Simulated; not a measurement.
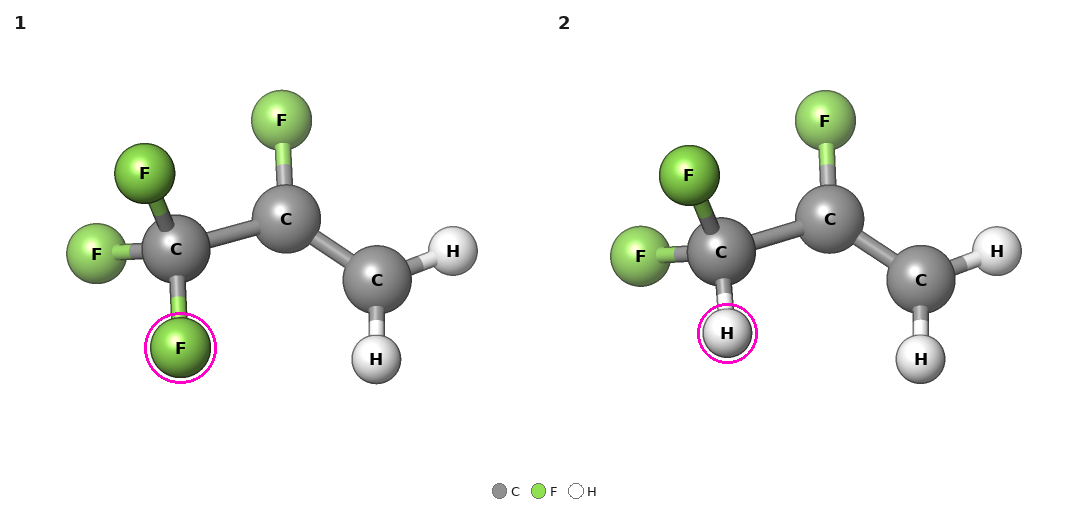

2 molecules with one skeleton, seen from the same side and at one scale; the atom that differs is circled. Charge 0, singlet. Computed geometries: PBE0-D4/def2-TZVP optimisations, one conformation each. Properties computed with an electronic-structure code.

One atom differs, called X below: F in panel 1, H in panel 2. Their formulas are C3H2F4 (`C=C(F)C(F)(F)F`), C3H3F3 (`C=C(F)C(F)F`).

Question: In which is the dipole moment larger (ωB97M-V/def2-TZVPP)?

Answer: In panel 2 (X = H).

Question: In which is the length of X–C larger (PBE0-D4/def2-TZVP)?

Answer: In panel 1 (X = F).

Give the values. With PBE0-D4/def2-TZVP: length of X–C (Å), mean angle F–C–X (°). With ωB97M-V/def2-TZVPP: dipole moment (D), HOMO energy (Kohn–Sham orbital) (eV), HOMO–LUMO gap (eV).

```csv
quantity,1 (F),2 (H),2 − 1
length of X–C (Å),1.332,1.094,−0.238
mean angle F–C–X (°),108.1,108.8,+0.7
dipole moment (D),2.10,2.86,+0.76
HOMO energy (Kohn–Sham orbital) (eV),−10.85,−10.63,+0.22
HOMO–LUMO gap (eV),12.34,12.27,−0.07
```

Wall-clock times with 9 atoms in the input: wB97M-V/def2-TZVPP single point (2 runs), 3.7 to 8 s each; PBE0-D4/def2-TZVP relaxation (2 runs), 8.5 to 22 s each. They ran on 4 threads of Intel Xeon 6975P-C (where recorded). The times give a sense of scale, and aren't a controlled comparison. Some hosts were shared, and the program was a development build.
